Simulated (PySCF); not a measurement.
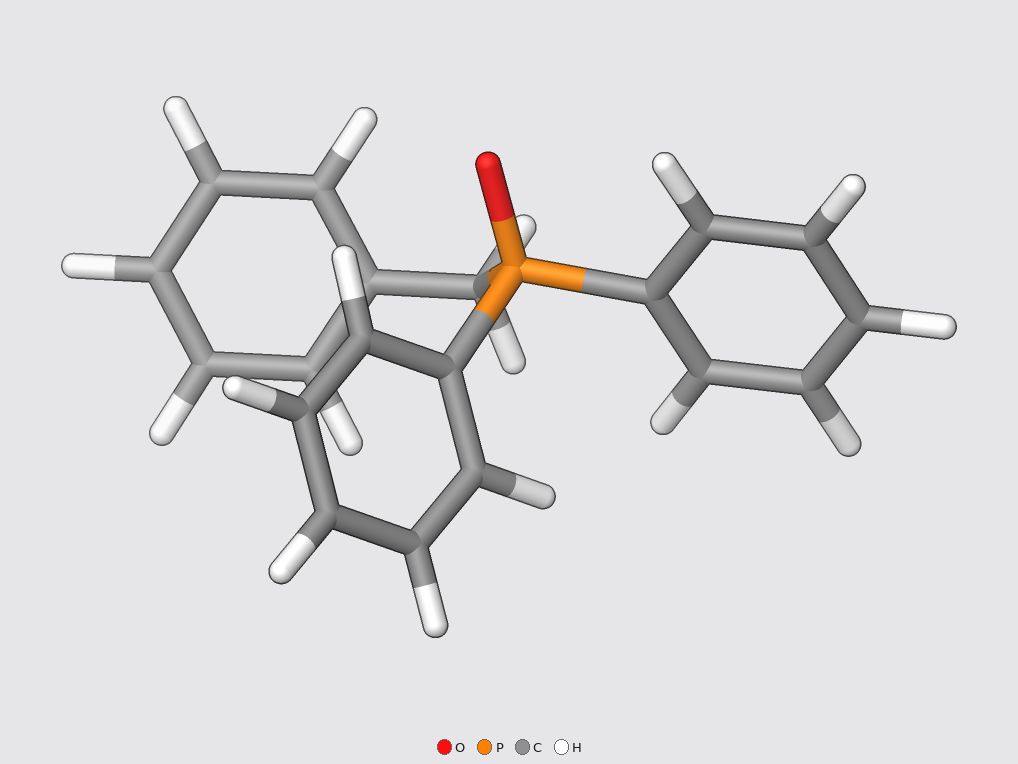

The geometry was computed by an optimisation with PBE0-D3(BJ)/def2-SVP. No frequency run is at hand to confirm it as a minimum. Properties computed with PBE0/pcSseg-1 in chloroform (IEF-PCM) (PySCF 2.14.0).

What is the LUMO energy (Kohn–Sham orbital)?

Answer. −1.09 eV.

Estimate the dipole moment.

Answer. 5.10 D.

What is the HOMO energy (Kohn–Sham orbital)?

Answer. −6.98 eV.

The PBE0/pcSseg-1 NMR shielding run behind this (38 atoms in its input) took 24 s of wall time on 4 threads of Arm Neoverse V2, with a peak memory of 2.4 GiB. The host was shared, so the time is rough.
